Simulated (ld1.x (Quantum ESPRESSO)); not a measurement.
# An ultrasoft potential for nickel, from input to tests

Do these settings give a usable potential? It is generated, then checked for transferability, scattering, ghosts and hardness.

Program: ld1.x (Quantum ESPRESSO) 7.5. Reference atom: PBEsol, scalar-relativistic, spherical and spin-unpolarised. All values are calculated.

## (1) Starting point

Typed settings, in words:

- element: nickel (Ni, Z = 28)
- type: ultrasoft
- frozen core: [Ne]
- valence charge: 18
- reference configuration: 3s2 3p6 3d8 4s2 4p0
- partial waves: 3s (bound): rcut 1.10, rcutus 1.50 bohr; 4s (bound): rcut 1.10, rcutus 1.50 bohr; 3p (bound): rcut 1.10, rcutus 1.25 bohr; 4p (bound, empty): rcut 1.10, rcutus 1.25 bohr; 3d (bound): rcut 0.60, rcutus 0.80 bohr; 3d channel at 0.1 Ry: rcut 0.60, rcutus 0.80 bohr
- local potential: all-electron potential smoothed inside 0.85 bohr (lloc = -1)
- core correction: a·sin(br)/r model core inside 0.60 bohr
- augmentation charge: PSQ, inside the norm-conserving radii

The nodes and maxima of the atom's own shells, from an earlier all-electron run, set the scale for the radii.

All-electron outer shells of the reference configuration (PBEsol, scalar-relativistic, ld1.x):

| shell | level (eV) | outermost node (bohr) | outermost maximum (bohr) |
| --- | --- | --- | --- |
| 2s | -980.86 | 0.07 | 0.21 |
| 2p | -844.17 | – | 0.16 |
| 3s | -110.78 | 0.30 | 0.64 |
| 3p | -71.25 | 0.27 | 0.65 |
| 3d | -8.90 | – | 0.63 |
| 4s | -5.66 | 0.92 | 2.24 |
| 4p | -1.19 | 1.00 | 3.14 |

## (2) Generation

Contents of Ni.in:

```
 &input
   title='Ni', zed=28., rel=1, dft='PBESOL', iswitch=3,
   config='[Ar] 3d8 4s2 4p0',
   nld=3, rlderiv=1.65, eminld=-10.0, emaxld=5.0, deld=0.04
 /
 &inputp
   pseudotype=3, tm=.true., lloc=-1, rcloc=0.85,
   nlcc=.true., rcore=0.60,
   which_augfun='PSQ', rmatch_augfun_nc=.true.,
   file_pseudopw='Ni.UPF', file_wfcaegen='ae.wfc', file_wfcncgen='nc.wfc', file_beta='beta', file_chi='chi', file_wfcusgen='us.wfc'
 /
6
3S  1  0   2.00   0.00  1.10  1.50  0.0
4S  2  0   2.00   0.00  1.10  1.50  0.0
3P  2  1   6.00   0.00  1.10  1.25  0.0
4P  3  1   0.00   0.00  1.10  1.25  0.0
3D  3  2   8.00   0.00  0.60  0.80  0.0
3D  3  2   0.00   0.10  0.60  0.80  0.0
 &test
   configts(1)='3s2 3p6 3d8 4s2 4p0'
 /
```

Started as:

```sh
$ ld1.x < Ni.in > Ni.out
```

Output in Ni.out (without the banner and most projector matrices):

```text
     Program LD1 v.7.5
     --------------------------- All-electron run ----------------------------

     Ni
     scalar relativistic calculation

     atomic number is 28.00
     dft =PBESOL   lsd =0 sic =0 latt =0  beta=0.20 tr2=1.0E-14
     Exchange-correlation= PBESOL
                           (   1   4  10   8   0   0   0)
     mesh =1195 r(mesh) =  98.77016 a.u. xmin = -7.00 dx = 0.01250
     1 Ry =  13.60569312 eV, c = 137.03599908

     n l     nl                  e(Ry)          e(Ha)          e(eV)
     1 0     1S 1( 2.00)      -603.0081      -301.5041     -8204.3437
     2 0     2S 1( 2.00)       -72.0919       -36.0459      -980.8602
     2 1     2P 1( 6.00)       -62.0452       -31.0226      -844.1684
     3 0     3S 1( 2.00)        -8.1420        -4.0710      -110.7772
     3 1     3P 1( 6.00)        -5.2371        -2.6186       -71.2545
     3 2     3D 1( 8.00)        -0.6542        -0.3271        -8.9004
     4 0     4S 1( 2.00)        -0.4162        -0.2081        -5.6621
     4 1     4P 1( 0.00)        -0.0876        -0.0438        -1.1922

     final scf error:  5.1E-15 reached in  39 iterations

     Etot =   -3038.473244 Ry,   -1519.236622 Ha,  -41340.534517 eV

     Ekin =    3080.334450 Ry,    1540.167225 Ha,   41910.085242 eV
     Encl =   -7295.645835 Ry,   -3647.822917 Ha,  -99262.318363 eV
     Eh   =    1300.641018 Ry,     650.320509 Ha,   17696.122551 eV
     Exc  =    -123.802877 Ry,     -61.901438 Ha,   -1684.423945 eV

     normalization and overlap integrals

     s(1S/1S) =  1.000000  <r> =   0.0541  <r2> =    0.0039  r(max) =   0.0353
     s(2S/2S) =  1.000000  <r> =   0.2451  <r2> =    0.0709  r(max) =   0.2055
     s(2P/2P) =  1.000000  <r> =   0.2154  <r2> =    0.0570  r(max) =   0.1641
     s(3S/3S) =  1.000000  <r> =   0.7406  <r2> =    0.6339  r(max) =   0.6410
     s(3P/3P) =  1.000000  <r> =   0.7790  <r2> =    0.7171  r(max) =   0.6491
     s(3D/3D) =  1.000000  <r> =   1.0113  <r2> =    1.3894  r(max) =   0.6252
     s(4S/4S) =  1.000000  <r> =   2.7945  <r2> =    9.1358  r(max) =   2.2374
     s(4P/4P) =  1.000000  <r> =   4.3319  <r2> =   22.9842  r(max) =   3.1355

     ------------------------ End of All-electron run ------------------------

     --------------------- Generating US pseudopotential ---------------------

      Generating local potential from pseudized AE potential:
      Matching radius rcloc =   0.8500

      Local pseudo, rcloc= 0.855 Estimated cut-off energy=    33.93 Ry

      Computing core charge for nlcc:

       r > 0.60 : true rho core
       r < 0.60 : rho core = a sin(br)/r    a=   2.38  b=   4.71

      Integrated core pseudo-charge :   0.35
      Wfc-us  3S rcutus= 1.519  Estimated cut-off energy=    24.62 Ry
      Wfc-us  4S rcutus= 1.519  Estimated cut-off energy=    50.82 Ry
      Wfc-us  3P rcutus= 1.243  Estimated cut-off energy=    54.20 Ry
      Wfc-us  4P rcutus= 1.243  Estimated cut-off energy=   100.19 Ry
      Wfc-us  3D rcutus= 0.793  Estimated cut-off energy=   178.97 Ry
      Wfc-us  3D rcutus= 0.793  Estimated cut-off energy=   181.19 Ry

     Q pseudized with Bessel functions
     Expected ecutrho=    1169.6367 due to l1=  2   l2=  2

     ------------------- End of pseudopotential generation -------------------

     [... the all-electron block is printed once more ...]


     Computing logarithmic derivative in   1.64718
     Computing logarithmic derivative in   1.64718
     Computing the partial wave expansion
     R is outside the sphere for l=    0 j= 0.00
     R is outside the sphere for l=    0 j= 0.00
     R is outside the sphere for l=    1 j= 0.00
     R is outside the sphere for l=    1 j= 0.00
     R is outside the sphere for l=    2 j= 0.00
     R is outside the sphere for l=    2 j= 0.00

     ---------------------- Testing the pseudopotential ----------------------

     Ni
     scalar relativistic calculation

     atomic number is 28.00   valence charge is 18.00
     dft =PBESOL   lsd =0 sic =0 latt =0  beta=0.20 tr2=1.0E-14
     mesh =1195 r(mesh) =  98.77016 xmin = -7.00 dx = 0.01250

     n l     nl             e AE (Ry)        e PS (Ry)    De AE-PS (Ry)
     1 0     3S   1( 2.00)       -8.14198       -8.14193       -0.00004
     2 1     3P   1( 6.00)       -5.23711       -5.23706       -0.00004
     3 2     3D   1( 8.00)       -0.65417       -0.65413       -0.00005
     2 0     4S   1( 2.00)       -0.41616       -0.41615       -0.00001
     3 1     4P   1( 0.00)       -0.08762       -0.08762       -0.00001

     eps = 4.6E-15  iter = 30

     Etot =   -3038.473244 Ry,   -1519.236622 Ha,  -41340.534517 eV
     Etotps =  -345.409786 Ry,    -172.704893 Ha,   -4699.539550 eV

     Ekin =     153.511011 Ry,      76.755506 Ha,    2088.623713 eV
     Encl =    -821.078228 Ry,    -410.539114 Ha,  -11171.338406 eV
     Ehrt =     301.014548 Ry,     150.507274 Ha,    4095.511572 eV
     Ecxc =     -34.312827 Ry,     -17.156413 Ha,    -466.849793 eV
     (Ecc =      -0.447538 Ry,      -0.223769 Ha,      -6.089060 eV)
     Epseu=      55.455709 Ry,      27.727855 Ha,     754.513364 eV

     ---------------------- End of pseudopotential test ----------------------
```

Wall time 2 s (1 thread of Neoverse-V1, shared host). This counts the later configuration tests of the new file too.

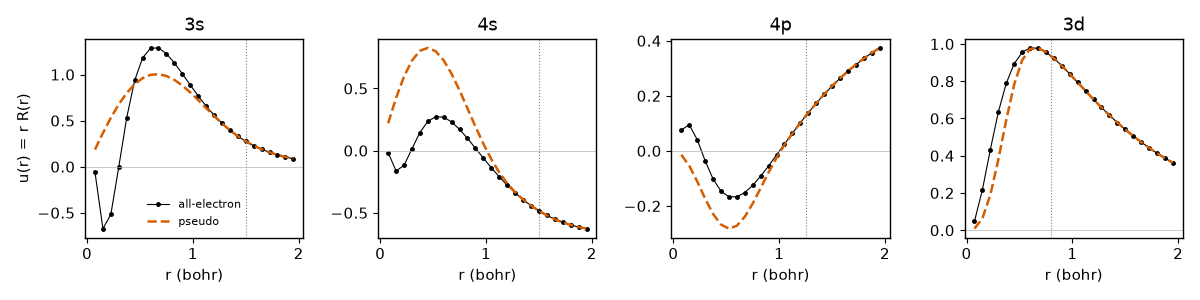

Bound waves of the atom and their pseudo partners (3s, 4s, 4p, 3d), with the matching radii dotted. The curves join 26 sampled radii, too few to resolve the innermost nodes.

## (3) Configuration tests

Contents of Ni.test.in:

```
 &input
   title='Ni', zed=28., rel=1, dft='PBESOL', iswitch=2,
   config='[Ar] 3d8 4s2 4p0'
 /
 &test
   file_pseudo='Ni.UPF', nconf=8,
   configts(1)='3s2 3p6 3d8 4s2 4p0',
   configts(2)='3s2 3p6 3d8 4s1 4p0',
   configts(3)='3s2 3p6 3d8 4s0 4p0',
   configts(4)='3s2 3p6 3d7 4s0 4p0',
   configts(5)='3s2 3p6 3d9 4s1 4p0',
   configts(6)='3s1 3p6 3d8 4s2 4p0',
   configts(7)='3s2 3p6 3d7 4s2 4p1',
   configts(8)='3s2 3p6 3d8 4s0 4p2'
 /
```

Started as:

```sh
$ ld1.x < Ni.test.in > Ni.test.out
```

Ni.test.out, the pseudopotential blocks:

```text
     ---------------------- Testing the pseudopotential ----------------------

     Ni
     scalar relativistic calculation

     atomic number is 28.00   valence charge is 18.00
     dft =PBESOL   lsd =0 sic =0 latt =0  beta=0.20 tr2=1.0E-14
     mesh =1195 r(mesh) =  98.77016 xmin = -7.00 dx = 0.01250

     n l     nl             e AE (Ry)        e PS (Ry)    De AE-PS (Ry)
     1 0     3S   1( 2.00)       -8.14198       -8.14193       -0.00004
     2 1     3P   1( 6.00)       -5.23711       -5.23706       -0.00004
     3 2     3D   1( 8.00)       -0.65417       -0.65413       -0.00005
     2 0     4S   1( 2.00)       -0.41616       -0.41615       -0.00001
     3 1     4P   1( 0.00)       -0.08762       -0.08762       -0.00001

     eps = 4.1E-15  iter = 49

     Etot =   -3038.473244 Ry,   -1519.236622 Ha,  -41340.534517 eV
     Etotps =  -345.409786 Ry,    -172.704893 Ha,   -4699.539550 eV

     Ekin =     153.511012 Ry,      76.755506 Ha,    2088.623714 eV
     Encl =    -821.078228 Ry,    -410.539114 Ha,  -11171.338406 eV
     Ehrt =     301.014548 Ry,     150.507274 Ha,    4095.511572 eV
     Ecxc =     -34.312827 Ry,     -17.156413 Ha,    -466.849793 eV
     (Ecc =      -0.447538 Ry,      -0.223769 Ha,      -6.089060 eV)
     Epseu=      55.455709 Ry,      27.727855 Ha,     754.513364 eV

     ---------------------- End of pseudopotential test ----------------------

     ---------------------- Testing the pseudopotential ----------------------

     Ni
     [...]
     n l     nl             e AE (Ry)        e PS (Ry)    De AE-PS (Ry)
     1 0     3S   1( 2.00)       -8.81180       -8.81112       -0.00069
     2 1     3P   1( 6.00)       -5.90798       -5.90690       -0.00107
     3 2     3D   1( 8.00)       -1.31961       -1.31984        0.00023
     2 0     4S   1( 1.00)       -0.96845       -0.96830       -0.00014
     3 1     4P   1( 0.00)       -0.55314       -0.55309       -0.00005

     eps = 8.8E-15  iter = 33

     Etot =   -3037.787020 Ry,   -1518.893510 Ha,  -41331.197968 eV
     Etotps =  -344.723557 Ry,    -172.361779 Ha,   -4690.202932 eV
     dEtot_ae =       0.686224 Ry
     dEtot_ps =       0.686229 Ry,   Delta E=      -0.000005 Ry

     [...]
     ---------------------- End of pseudopotential test ----------------------

     ---------------------- Testing the pseudopotential ----------------------

     Ni
     [...]
     n l     nl             e AE (Ry)        e PS (Ry)    De AE-PS (Ry)
     1 0     3S   1( 2.00)       -9.58546       -9.58432       -0.00113
     2 1     3P   1( 6.00)       -6.68239       -6.68021       -0.00217
     3 2     3D   1( 8.00)       -2.08291       -2.08398        0.00108
     2 0     4S   1( 0.00)       -1.57641       -1.57622       -0.00019
     3 1     4P   1( 0.00)       -1.08772       -1.08772       -0.00000

     eps = 7.9E-15  iter = 36

     Etot =   -3036.518386 Ry,   -1518.259193 Ha,  -41313.937317 eV
     Etotps =  -343.454983 Ry,    -171.727491 Ha,   -4672.943095 eV
     dEtot_ae =       1.954858 Ry
     dEtot_ps =       1.954803 Ry,   Delta E=       0.000055 Ry

     [...]
     ---------------------- End of pseudopotential test ----------------------

     ---------------------- Testing the pseudopotential ----------------------

     Ni
     [...]
     n l     nl             e AE (Ry)        e PS (Ry)    De AE-PS (Ry)
     1 0     3S   1( 2.00)      -11.04312      -11.04151       -0.00161
     2 1     3P   1( 6.00)       -8.12347       -8.12331       -0.00016
     3 2     3D   1( 7.00)       -3.45662       -3.45285       -0.00377
     2 0     4S   1( 0.00)       -2.43992       -2.44183        0.00191
     3 1     4P   1( 0.00)       -1.84973       -1.84982        0.00008

     eps = 8.6E-15  iter = 22

     Etot =   -3033.766837 Ry,   -1516.883419 Ha,  -41276.500594 eV
     Etotps =  -340.704118 Ry,    -170.352059 Ha,   -4635.515677 eV
     dEtot_ae =       4.706407 Ry
     dEtot_ps =       4.705668 Ry,   Delta E=       0.000739 Ry

     [...]
     ---------------------- End of pseudopotential test ----------------------

     ---------------------- Testing the pseudopotential ----------------------

     Ni
     [...]
     n l     nl             e AE (Ry)        e PS (Ry)    De AE-PS (Ry)
     1 0     3S   1( 2.00)       -7.77052       -7.76873       -0.00179
     2 1     3P   1( 6.00)       -4.87533       -4.87237       -0.00296
     3 2     3D   1( 9.00)       -0.34286       -0.34365        0.00078
     2 0     4S   1( 1.00)       -0.33024       -0.32983       -0.00041
     3 1     4P   1( 0.00)       -0.05116       -0.05109       -0.00007

     eps = 9.3E-15  iter = 76

     Etot =   -3038.591457 Ry,   -1519.295729 Ha,  -41342.142892 eV
     Etotps =  -345.528761 Ry,    -172.764380 Ha,   -4701.158282 eV
     dEtot_ae =      -0.118213 Ry
     dEtot_ps =      -0.118975 Ry,   Delta E=       0.000761 Ry

     [...]
     ---------------------- End of pseudopotential test ----------------------
```

3 tests gave no usable energy difference (3s1 3p6 3d8 4s2 4p0; 3s2 3p6 3d7 4s2 4p1; 3s2 3p6 3d8 4s0 4p2); the test run stopped with "negative rho".

Energies count from the reference configuration 3s2 3p6 3d8 4s2 4p0; the error is all-electron less pseudo.

```tsv
valence configuration	charge	ΔE all-electron (eV)	error AE − PS (meV)
3s2 3p6 3d8 4s1 4p0	+1	9.337	-0.1
3s2 3p6 3d8 4s0 4p0	+2	26.597	+0.7
3s2 3p6 3d7 4s0 4p0	+3	64.034	+10
3s2 3p6 3d9 4s1 4p0	0	-1.608	+10
```

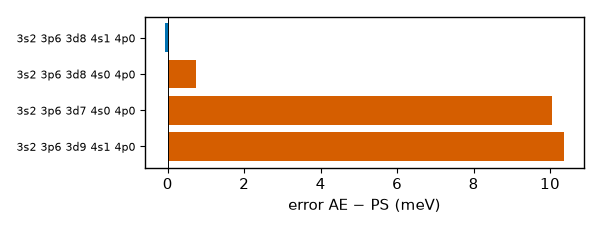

Error of the potential in each test configuration.

## (4) Logarithmic derivatives

Taken from the files of the generation run. The phase is arctan(r·u′/u) with u = r·R, unwrapped, with energies in Ry. A pole is an energy at which the radial function vanishes at the test radius. The pseudo phase is shifted by a multiple of π to meet the all-electron one at the reference energy. Levels narrower than the energy grid can be missing from the poles. Left out: s, p, where the overlap operator is not positive , so their phases aren't trusted. The last column is the largest difference on the grid between −1 and +1 Ry.

| channel | radius (bohr) | reference (Ry) | poles AE | poles PS | window around the reference with phases within 0.05 rad (Ry) | largest difference near zero (rad) |
| --- | --- | --- | --- | --- | --- | --- |
| d | 1.65 | -0.65 | 0.06 | 0.06 | the whole range | 0.000 |

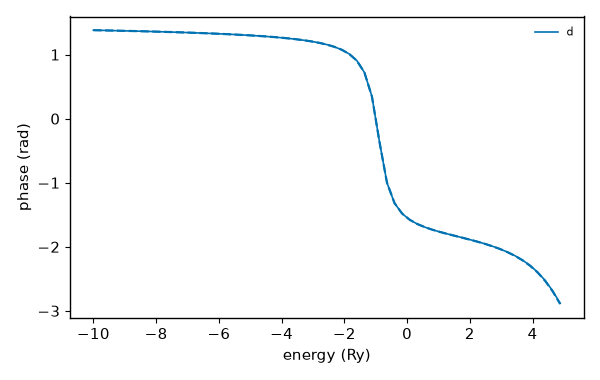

Phases by channel: all-electron solid, pseudo dashed.

## (5) Plane-wave convergence, by spherical Bessel functions

This step uses the generator's waves and projectors in a separate script. Basis: spherical Bessel functions vanishing at 20 bohr, q² up to the cutoff; potential fixed at the reference.

No cutoffs are read. The overlap operator is not positive in s, p (lowest eigenvalue -0.486), so the test is not defined there. The ghost test is not conclusive.

## (6) Outcome

| quantity | value |
| --- | --- |
| cutoffs | not determined |
| bound ghosts | not determined |
| largest test error (AE − PS) | +10 meV, for 3s2 3p6 3d9 4s1 4p0 (3 tests unsolved) |
| largest phase difference near zero energy, channels read | 0.000 rad |
| lowest eigenvalue of the overlap (Bessel basis) | -0.486 (p) |
| density cutoff estimated by the generator | 1170 Ry |

The overlap operator is not positive definite in s, p, so a plane-wave run would break down once the basis is large enough. By total energies transferability is good where solved: the largest error is 10 meV on 1.6 eV, for 3s2 3p6 3d9 4s1 4p0. The test run broke off, so later configurations gave nothing; the verdict rests on few tests. No cutoffs are read. Ghosts could not be judged. Near zero energy the phases of the channels with partial waves that could be evaluated agree within 0.001 rad. These are tests on the free atom; a crystal test is still owed.
